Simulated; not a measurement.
# States layer by layer in honeycomb InP bilayer

The density of states of honeycomb InP bilayer, projected onto the atoms of each layer (PBE-D3(BJ), 42 × 42 k-points in the plane). Symbols along the top name the layers, the dashed line is the valence edge. The brightest or darkest 1 % of values share one colour.

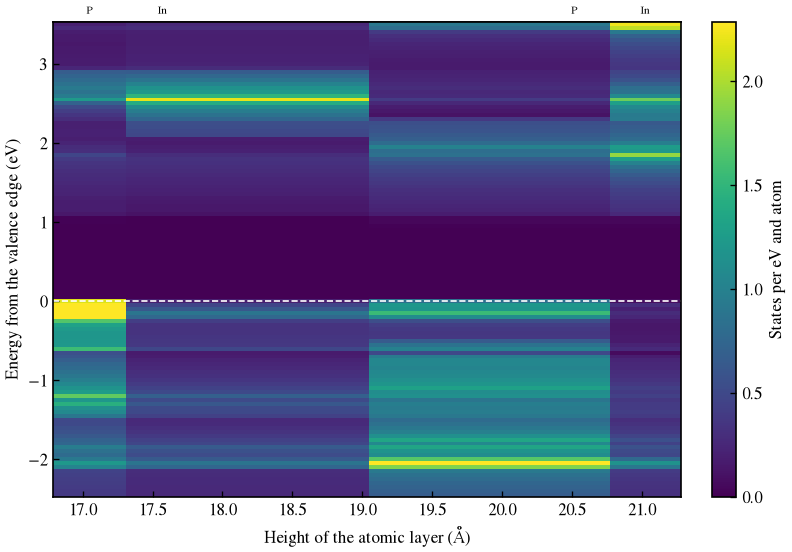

On this mesh of k-points the gap is 0.93 eV, and no layer has states in it. In the top 1 eV of the valence band the P layer at 17.1 Å has the most states per atom (1.66 per eV), in the lowest 1 eV of the conduction band the In layer at 21.0 Å (0.56). Spin–orbit coupling is left out. Whether such a sheet can be made isn't tested here.

Unless a measurement is named, the values are calculated.

Measured cost: 74 s on 4 threads of Arm Neoverse V2, shared host (SCF, bands and DOS, PBE-D3(BJ), InP, 4 atoms, k-mesh 42×42×1, cutoff 420 eV).
